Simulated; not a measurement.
**ZnBrCl: geometry relaxation**

ZnBrCl, computed with RKS PBE0-D4/def2-TZVP.

Figures and captions count atoms from 1; the log counts them from 0 in places.

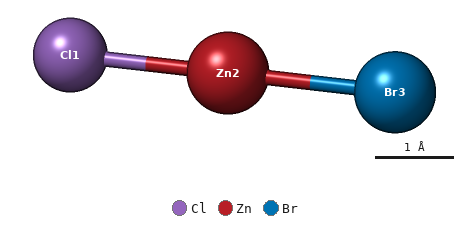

*The structure as given in the input (ball-and-stick view, seen at a tilt; atoms are numbered from 1 in the order of the input). Sticks mark near contacts.*

**Input**
```yaml
crystal:
  periodic: [false, false, false]
  atoms:
    - { symbol: Cl, position_ang: [-1.870144, 0.947383, -0.93007] }
    - { symbol: Zn, position_ang: [-0.161747, 0.05363, -0.083993] }
    - { symbol: Br, position_ang: [1.649071, -0.896474, 0.812344] }
basis:
  gaussian: { orbitals: def2-TZVP }
hamiltonian:
  xc: pbe0
  dispersion: d4
output:
  forces: true
relax:
  f_tol: 0.003
  max_steps: 120
```

Hardware: 1 thread of Arm Neoverse N1, 98 GiB of memory available, shared host.

Launched with:
```bash
dft run input.yaml --threads 1 --pin off --max-ram 2560MiB --backend cpu --events-out ev --progress --plain --runs-dir out
```

**The program's output**
```
The last accepted step is kept in [file] (removed where the run ends without a failure and the disk answers)
Engine: dft, aarch64-unknown-linux-gnu
Functional definition: PBE0
  parameter a = 0.25
  parameter kappa = 0.804
  parameter beta = 0.06672455060314922
  exchange = (1 - a)*pbe_x(kappa = kappa, mu = beta*pi^2/3) + a*exact_x
  correlation = pbe_c(beta = beta)
1022 factors; integrals over basis functions are off by at most 2.6e-4 eV
mean field evaluation 1: about -130971.2316 eV, gradient 3.8e1 eV
mean field evaluation 2: about -130967.5961 eV, gradient 7.6e1 eV
mean field evaluation 4: about -130973.3317 eV, gradient 1.8e0 eV
mean field evaluation 8: about -130973.4342 eV, gradient 3.1e-1 eV
mean field evaluation 16: about -130973.4343 eV, gradient 4.3e-5 eV
mean field -130973.43433365 eV, -4813.1849347794 hartree, gradient 4.3e-5 eV, S^2 0.000000; 0 other end points of the search recorded, 0 dependent functions left out
the calculation of the forces begins
reference -130973.43436078 eV, -4813.1849357763 hartree; 41, 41 occupied and 92, 92 virtual orbitals, 1022 factors
relax step   1: F+E_penalty+E_count = -130973.49372885 eV  Δ(F+E_penalty+E_count) = +0.000e0 eV  max|allowed force component| = 2.256e-1 eV/Å  Δτ_max = 0.0000 Å  (29 SCF iters, accepted)
these checks for a lower state are left out or cut short: starts, cluster_reference, orbital_swaps, neighbouring_geometries, increment
1022 factors; integrals over basis functions are off by at most 2.6e-4 eV
mean field -130973.43742783 eV, -4813.1850484883 hartree, gradient 1.6e-5 eV, S^2 0.000000; 0 other end points of the search recorded, 0 dependent functions left out
the calculation of the forces begins
reference -130973.43745493 eV, -4813.1850494843 hartree; 41, 41 occupied and 92, 92 virtual orbitals, 1022 factors
relax step   2: F+E_penalty+E_count = -130973.49714269 eV  Δ(F+E_penalty+E_count) = -3.414e-3 eV  max|allowed force component| = 5.029e-2 eV/Å  Δτ_max = 0.0128 Å  (34 SCF iters, accepted)
these checks for a lower state are left out or cut short: starts, cluster_reference, orbital_swaps, neighbouring_geometries, increment
1022 factors; integrals over basis functions are off by at most 2.5e-4 eV
mean field evaluation 32: about -130973.4375 eV, gradient 1.2e-5 eV
mean field -130973.43749426 eV, -4813.1850509295 hartree, gradient 1.2e-5 eV, S^2 0.000000; 0 other end points of the search recorded, 0 dependent functions left out
the calculation of the forces begins
reference -130973.43752135 eV, -4813.1850519253 hartree; 41, 41 occupied and 92, 92 virtual orbitals, 1022 factors
relax step   3: F+E_penalty+E_count = -130973.49728742 eV  Δ(F+E_penalty+E_count) = -1.447e-4 eV  max|allowed force component| = 2.042e-3 eV/Å  Δτ_max = 0.0033 Å  (26 SCF iters, accepted)
```

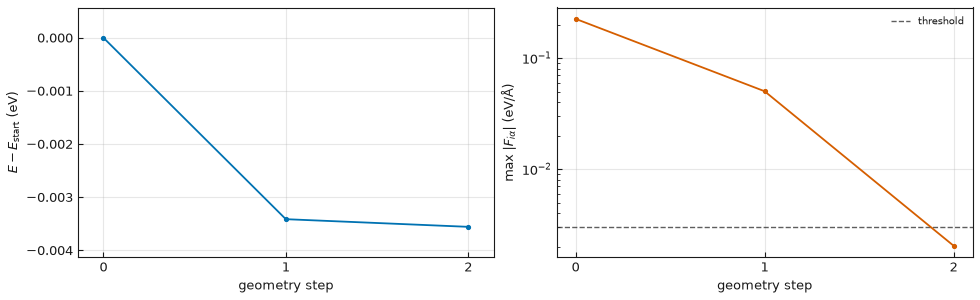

*Progress of the relaxation, step by step (the first geometry is step 0 here and step 1 in the log).*

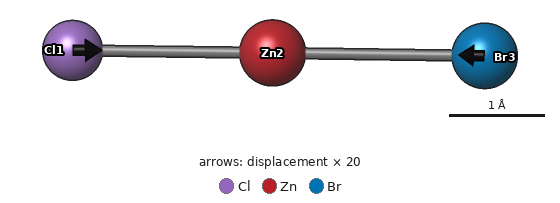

*The starting structure with the displacements as black arrows, magnified 20 times (ball-and-stick view, seen at a tilt). The two geometries are laid on each other by the best rigid fit.*

The energy falls by 0.004 eV in 2 geometry steps. The largest force component goes from 0.23 to 0.002 eV/Å. Cl1 moves most after the best rigid fit: 0.016 Å. By element the largest moves are Cl 0.016 Å, Br 0.014 Å, Zn 0.002 Å. Distances before and after: Cl1–Zn2 2.106 → 2.087 Å, Zn2–Br3 2.233 → 2.221 Å. (Atoms are counted from 1 in the order of the input.)

```
1022 factors; integrals over basis functions are off by at most 2.5e-4 eV
mean field -130973.43749426 eV, -4813.1850509295 hartree, gradient 1.2e-5 eV, S^2 0.000000; 1 other end points of the search recorded, 0 dependent functions left out
the calculation of the forces begins
reference -130973.43752135 eV, -4813.1850519253 hartree; 41, 41 occupied and 92, 92 virtual orbitals, 1022 factors
Total energy: -130973.49731452 eV, -4813.1872492835 hartree
Atom 0 at    -1.856963     0.940810    -0.923488 Å, force    -0.002042     0.001310    -0.000971 eV/Å
Atom 1 at    -0.163520     0.053913    -0.084979 Å, force     0.001596    -0.001303     0.000712 eV/Å
Atom 2 at     1.637663    -0.890184     0.806748 Å, force     0.000446    -0.000007     0.000259 eV/Å
Dipole moment:     0.049949    -0.025940     0.024769 e Å
```

**Trajectory as extended XYZ (Å, eV, eV/Å), 3 frames, from step=1 to step=3**
```
3
Properties=species:S:1:pos:R:3:forces:R:3 step=1 energy=-130973.49373
Cl   -1.8701    0.9474   -0.9301    0.2256  -0.1172   0.1119
Zn   -0.1617    0.0536   -0.0840   -0.0893   0.0449  -0.0445
Br    1.6491   -0.8965    0.8123   -0.1364   0.0723  -0.0674
3
Properties=species:S:1:pos:R:3:forces:R:3 step=2 energy=-130973.49714
Cl   -1.8597    0.9421   -0.9249    0.0503  -0.0258   0.0250
Zn   -0.1629    0.0538   -0.0846   -0.0290   0.0142  -0.0145
Br    1.6397   -0.8914    0.8078   -0.0213   0.0117  -0.0105
3
Properties=species:S:1:pos:R:3:forces:R:3 step=3 energy=-130973.49729
Cl   -1.8570    0.9408   -0.9235   -0.0020   0.0013  -0.0010
Zn   -0.1635    0.0539   -0.0850    0.0016  -0.0013   0.0007
Br    1.6377   -0.8902    0.8067    0.0004   0.0000   0.0003
```

**Results in brief**

| quantity | value |
| --- | --- |
| outcome | converged |
| total energy | −130973.4973 eV |
| mean-field energy | −130973.4375 eV |
| largest force (length of the vector) at the end | 0.003 eV/Å |
| wall time | 47 s |
| peak memory | 0.3 GiB |
